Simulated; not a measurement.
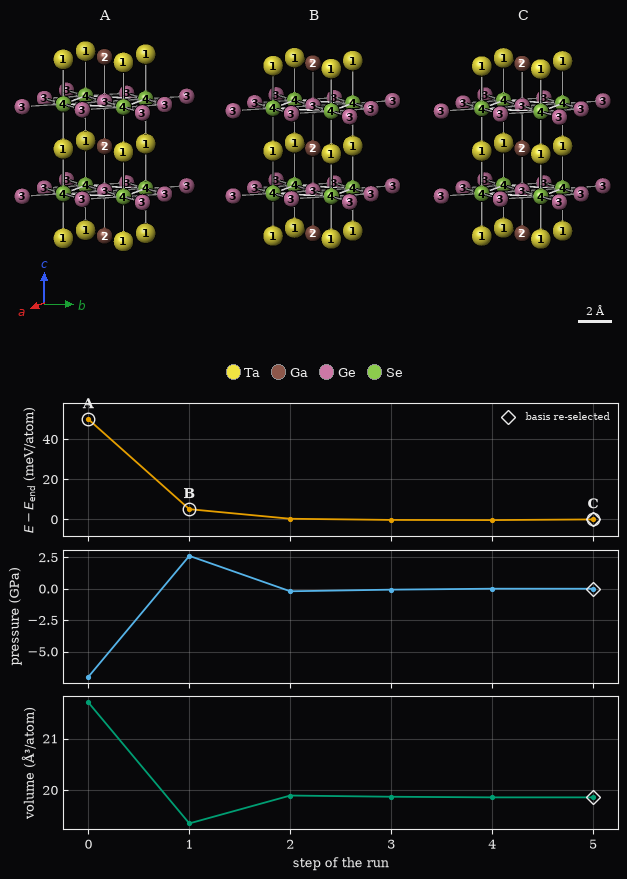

Frames of a relaxation of a crystal of TaGaGeSe (a generated structure, set up in P4/mmm) (coarse preliminary run), marked on the history of the run. Style: ball-and-stick. Shown: the cell of the calculation, slightly off an axis.

The calculation used an electronic-structure code, DFT PBE, scalar-relativistic, plane waves, PAW.

Input
```yaml
crystal:
  lattice:
    - [3.94753057, 0.0, 0.0]
    - [0.0, 3.94753057, 0.0]
    - [0.0, 0.0, 5.56974477]
  atoms:
    - { symbol: Ta, position: [0.0, 0.0, 0.5] }
    - { symbol: Ga, position: [0.5, 0.5, 0.5] }
    - { symbol: Ge, position: [0.5, 0.5, 0.0] }
    - { symbol: Se, position: [0.0, 0.0, 0.0] }
basis:
  ecutwfc: 420
kpoints:
  mp_grid: { grid: [4, 4, 4] }
hamiltonian:
  xc: pbe
scf:
  occupations: { method: gaussian, width: 0.1 }
  lower_state_search: "off"
output:
  forces: true
  stress: true
  eigenvalues: true
relax:
  adjacent_minimum: "off"
  f_tol: 0.04
  max_steps: 70
  cell: { stress_tol: 0.4 }
```

Run as
```bash
dft run input.yaml --threads 1 --pin off --max-ram 2048MiB --backend cpu --events-out ev --progress --plain --runs-dir out
```

### What happens along the run?

The atoms keep their places relative to the cell (all moves are under 0.005 Å). The drawn cell changes as follows: a = b 3.948 → 3.877 Å (−1.8 %), c 5.570 → 5.286 Å (−5.1 %); the volume changes by −8.5 %. Near-neighbour distances that change, for instance: Ga2–Ge3 2.785 → 2.643 Å, Ta1–Se4 2.785 → 2.643 Å, Ge3–Se4 2.791 → 2.741 Å, Ta1–Ga2 2.791 → 2.741 Å. The space group stays P4/mmm (No. 123). After 4 accepted moves (5 points after the start) the energy has fallen by 49.9 meV per atom. All forces vanish by symmetry, so only the cell relaxes. The pressure goes from −7.01 to 0.00 GPa. The SCF was repeated once at an unchanged geometry on a basis and grid sized afresh for the cell, which shifted the energy by 0.3 meV per atom at most. Energy changes below include the shifts from bases selected anew. From step 0 to 1: volume −10.8 %, energy −44.8 meV per atom. From step 1 to 5: volume +2.6 %, energy −5.1 meV per atom.

| step | E − E(0), meV/atom | pressure, GPa | volume, Å³/atom | note |
| --- | --- | --- | --- | --- |
| 0 | 0.00 | -7.01 | 21.698 |  |
| 1 | -44.79 | 2.62 | 19.354 |  |
| 2 | -49.57 | -0.20 | 19.895 |  |
| 3 | -50.16 | -0.07 | 19.871 |  |
| 4 | -50.23 | 0.00 | 19.859 |  |
| 5 | -49.90 | 0.00 | 19.859 | same geometry, new basis |

Limits of the set-up: the k-point mesh may be coarse for a cell with partly filled bands.

The PBE cell relaxation behind this (4 atoms in its input) needed 25 s of wall time on one thread of Arm Neoverse V1, with a peak memory of 0.41 GiB. The host was shared, so the time is rough. The program was a development build.
